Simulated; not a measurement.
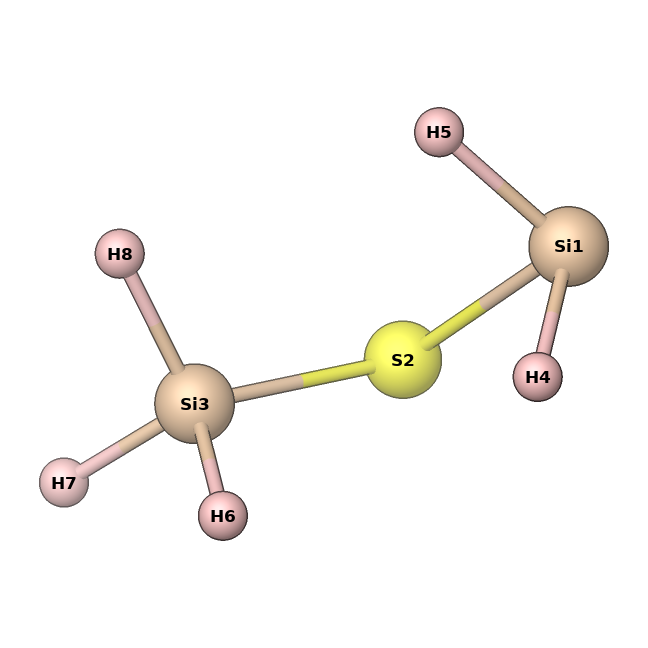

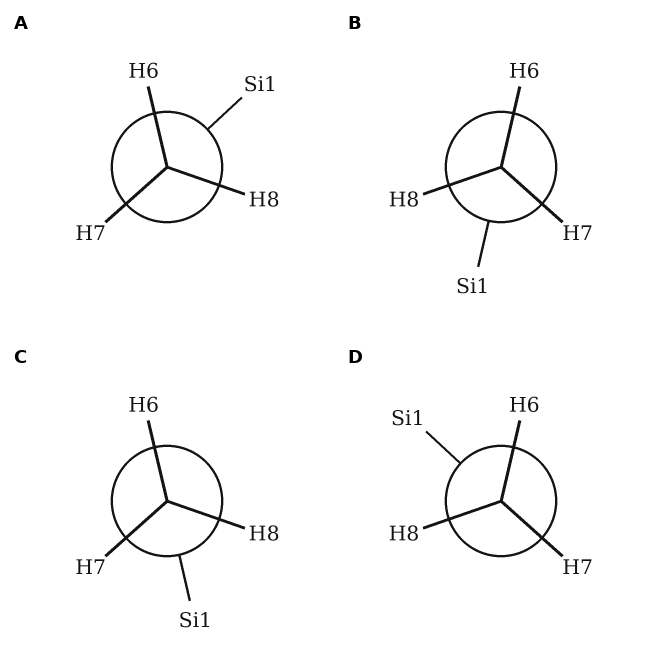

Atoms fade into the background with distance from the viewer. Bonds that would overlap in a projection are set slightly apart. State: charge −1, singlet. The computed structure is the end point of a PBE-D4/def2-SVPD optimisation. No frequency run is at hand to confirm it as a minimum.

### Which Newman projection shows the view along Si3–S2, with Si3 in front?

D. The torsion angle H6–Si3–S2–Si1 is −60°, synclinal (gauche).

The run behind this (8 atoms in its input) took 27 s on 2 threads of Intel Xeon 6975P-C. The host was shared, and the program was a development build.
